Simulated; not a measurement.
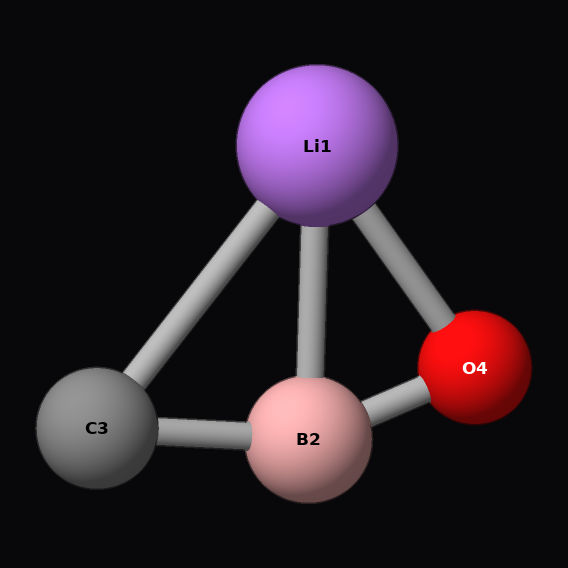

The questions are on Mulliken charges. The computed structure is the end point of a PBE0-D4/def2-TZVP optimisation. No frequency run is at hand to confirm it as a minimum. Level of theory: RKS PBE0-D4/def2-TZVP.

Question: Which atom carries the highest charge (most positive or least negative)?

Answer: Li1 (0.75 e).

Question: And the lowest?

Answer: O4 (−0.35 e).

Give the Mulliken charges atom by atom.

```json
{"atom": "Li1", "value (e)": "0.75"}
{"atom": "B2", "value (e)": "−0.11"}
{"atom": "C3", "value (e)": "−0.28"}
{"atom": "O4", "value (e)": "−0.35"}
```

Mulliken values depend strongly on the basis set and can even reverse the polarity of a bond.

Timing: the PBE0-D4/def2-TZVP run behind this (4 atoms in its input) took 11 s on 2 threads of Arm Neoverse V1. The host was shared, so the time is rough. The program was a development build.
